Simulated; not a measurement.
## Ligand exchange: BH(CH3)(NH2) + GeH3(SH) → BH(CH3)(SH) + GeH3(NH2)

Species: BH(CH3)(NH2), singlet; GeH3(SH), singlet; BH(CH3)(SH), singlet; GeH3(NH2), singlet. The partners trade NH2 for SH: B–NH2 and Ge–SH bonds give way to B–SH and Ge–NH2.

Shapes, held fixed at every level: PBE0-D4/def2-TZVP. Flexible molecules stand in one conformer, not always the lowest. Programs: an electronic-structure code. The zero-point and thermal change to 298 K, harmonic and unscaled (PBE0-D4/def2-TZVP), is -3.4 kJ/mol.

```json
{"level": "HF/def2-TZVPP", "kind": "Hartree–Fock", "ΔH(298 K) (kJ/mol)": "+90.6", "less CCSD(T)/def2-TZVPP": "+6.5", "core time (sum over the molecules)": "–"}
{"level": "PBE0-D4/def2-TZVPP", "kind": "global hybrid", "ΔH(298 K) (kJ/mol)": "+89.6", "less CCSD(T)/def2-TZVPP": "+5.5", "core time (sum over the molecules)": "14 s"}
{"level": "r2SCAN0-D4/def2-TZVPP", "kind": "global hybrid", "ΔH(298 K) (kJ/mol)": "+89.3", "less CCSD(T)/def2-TZVPP": "+5.2", "core time (sum over the molecules)": "25 s"}
{"level": "wB97M-V/def2-TZVPP", "kind": "range-separated hybrid", "ΔH(298 K) (kJ/mol)": "+90.0", "less CCSD(T)/def2-TZVPP": "+5.9", "core time (sum over the molecules)": "57 s"}
{"level": "wB97X-V/def2-TZVPP", "kind": "range-separated hybrid", "ΔH(298 K) (kJ/mol)": "+86.6", "less CCSD(T)/def2-TZVPP": "+2.5", "core time (sum over the molecules)": "42 s"}
{"level": "CCSD/def2-TZVPP", "kind": "coupled cluster or CI", "ΔH(298 K) (kJ/mol)": "+85.6", "less CCSD(T)/def2-TZVPP": "+1.5", "core time (sum over the molecules)": "–"}
{"level": "CCSD(T)/def2-TZVPP", "kind": "coupled cluster or CI", "ΔH(298 K) (kJ/mol)": "+84.1", "less CCSD(T)/def2-TZVPP": "0.0", "core time (sum over the molecules)": "2.7 min"}
```

The highest level, CCSD(T)/def2-TZVPP, gives ΔH(298 K) = +84.1 kJ/mol; the levels span +84.1 to +90.6. The column of differences is taken from that level and isn't an error. No measured value is set beside it here. Relativity is left out for Ge unless named. Correlated rows may include outer-core shells of Ge, which these sets cover unevenly. Core time is wall time times threads, on shared x86 and Arm servers, and rough.

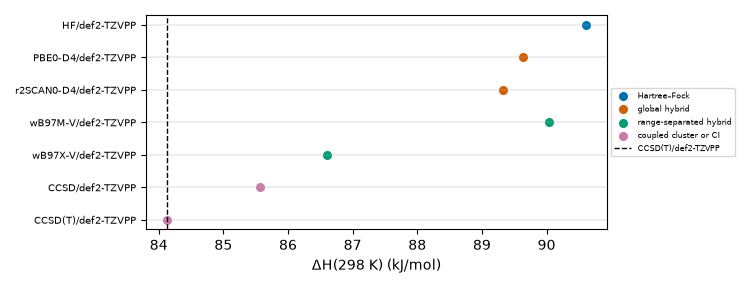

The values of the table, level by level.

Wall times with 6 to 9 atoms in the input: PBE0-D4/def2-TZVPP single point (4 runs), 1.4 to 2.2 s each; r2SCAN0-D4/def2-TZVPP single point (4 runs), 2.8 to 3.8 s each; wB97X-V/def2-TZVPP single point (4 runs), 4.1 to 6.5 s each; wB97M-V/def2-TZVPP single point (4 runs), 6 to 8.5 s each; CCSD(T)/def2-TZVPP single point (4 runs), 13 to 25 s each; PBE0-D4/def2-TZVP vibrational analysis (4 runs), 33 to 65 s each. They ran on 2 threads (processor not recorded). The times give a sense of scale, and aren't a controlled comparison. The program was a development build.
